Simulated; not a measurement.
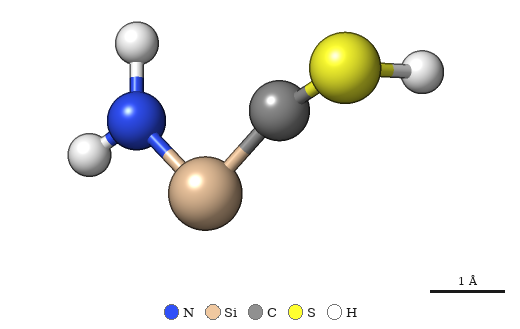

CH$_{3}$NSSi, before the relaxation. A ball-and-stick model, seen at a tilt.



All numbers below come from RKS PBE-D4/def2-SVP.

The input:
```yaml
crystal:
  periodic: [false, false, false]
  atoms:
    - {symbol: N, position_ang: [-0.823814, 1.122225, 0.373766]}
    - {symbol: Si, position_ang: [-1.127704, -0.262300, -0.386503]}
    - {symbol: C, position_ang: [0.315186, -0.766834, -0.160889]}
    - {symbol: S, position_ang: [1.189661, -1.758977, 0.047239]}
    - {symbol: H, position_ang: [0.023615, 1.562146, 0.887161]}
    - {symbol: H, position_ang: [-1.533141, 1.580970, 0.334942]}
    - {symbol: H, position_ang: [1.956198, -1.477231, -1.095717]}
basis:
  gaussian: {orbitals: def2-SVP}
hamiltonian: {xc: pbe, dispersion: d4}
relax: {f_tol: 0.03, max_steps: 250}
```

Launched with:
```bash
dft run in.yaml --threads 2 --pin off --events-out ev --progress --plain --max-ram 4352MiB
```

**What does the optimiser find from here?**

Over 8 geometry steps the energy falls by 6.068 eV. The largest force component goes from 16 to 0.02 eV/Å. H7 moves most after the best rigid fit: 0.68 Å. By element the largest moves are H 0.68 Å, S 0.55 Å, N 0.38 Å, C 0.22 Å, Si 0.15 Å. Some distances before and after: Si2–S4 2.793 → 3.298 Å, C3–S4 1.339 → 1.618 Å, Si2–C3 1.545 → 1.752 Å, N1–H6 0.846 → 1.020 Å. Among the angles between lasting bonds that change: N1–Si2–C3 92.0° → 109.8°, Si2–N1–H6 106.7° → 119.9°, C3–S4–H7 94.7° → 106.5°.

Step by step:

```json
{"step": "0", "E − E(0), eV": "0.0000", "largest force component, eV/Å": "16.2400"}
{"step": "1", "E − E(0), eV": "-4.1839", "largest force component, eV/Å": "6.8727"}
{"step": "2", "E − E(0), eV": "-5.6699", "largest force component, eV/Å": "2.1180"}
{"step": "3", "E − E(0), eV": "-6.0103", "largest force component, eV/Å": "0.6248"}
{"step": "4", "E − E(0), eV": "-6.0483", "largest force component, eV/Å": "0.3352"}
{"step": "5", "E − E(0), eV": "-6.0513", "largest force component, eV/Å": "0.3689"}
{"step": "6", "E − E(0), eV": "-6.0668", "largest force component, eV/Å": "0.1443"}
{"step": "7", "E − E(0), eV": "-6.0680", "largest force component, eV/Å": "0.0836"}
{"step": "8", "E − E(0), eV": "-6.0683", "largest force component, eV/Å": "0.0201"}
```

The structure at the end:

```xyz
7

N    -1.0602    1.4073    0.4644
Si   -1.0832   -0.1394   -0.3222
C     0.4758   -0.9195   -0.1459
S     1.5200   -2.1558   -0.1372
H    -0.2861    1.8201    0.9871
H    -1.8907    1.9990    0.4459
H     2.3244   -2.0118   -1.2921
```

The end point in the same view:

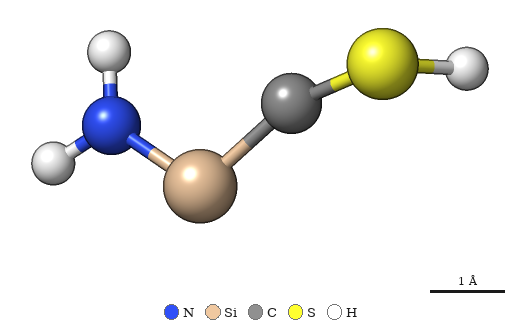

The run behind this (7 atoms in its input) took 15 s (wall time) on 2 threads of Arm Neoverse V1. The host was shared, and the program was a development build.
